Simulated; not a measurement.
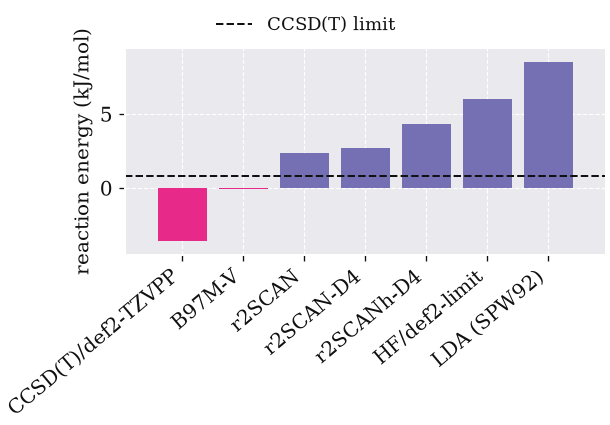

Electronic reaction energy of GaHSeCl₂ ([Cl][Ga]([Cl])[SeH]) + CH₄O (CO) → GaHOCl₂ ([OH][Ga]([Cl])[Cl]) + CH₄Se (C[SeH]) (SMILES in brackets) at several levels (functionals in def2-TZVPP unless a basis is named), isolated molecules at PBE0-D4 triple-zeta geometries, minima by their frequencies, no zero-point or thermal terms. The line is frozen-core CCSD(T) at the basis limit (MP2 extrapolated from triple and quadruple zeta, plus CCSD(T) less MP2 in a smaller set). No dispersion term is added to r2SCAN. The distance of CCSD(T)/def2-TZVPP to the limit includes basis error. The limit lies 4.4 kJ/mol from CCSD(T)/def2-TZVPP, so the line itself is uncertain by a part of that.

What range do the values span, the line included?

Answer. From −3.6 kJ/mol (CCSD(T)/def2-TZVPP) to 8.5 kJ/mol (LDA (SPW92)).

Give the values.

Answer.
```csv
level,kJ/mol,less CCSD(T) limit
CCSD(T)/def2-TZVPP,−3.6,−4.4
B97M-V,0.0,−0.9
r2SCAN,2.4,1.5
r2SCAN-D4,2.7,1.9
r2SCANh-D4,4.3,3.5
HF/def2-limit,6.0,5.2
LDA (SPW92),8.5,7.7
CCSD(T) limit,0.8,0.0
```

Caveats: no scalar relativity up to krypton; outer-core shells are correlated without core-valence functions, which makes the correlated values less sure.
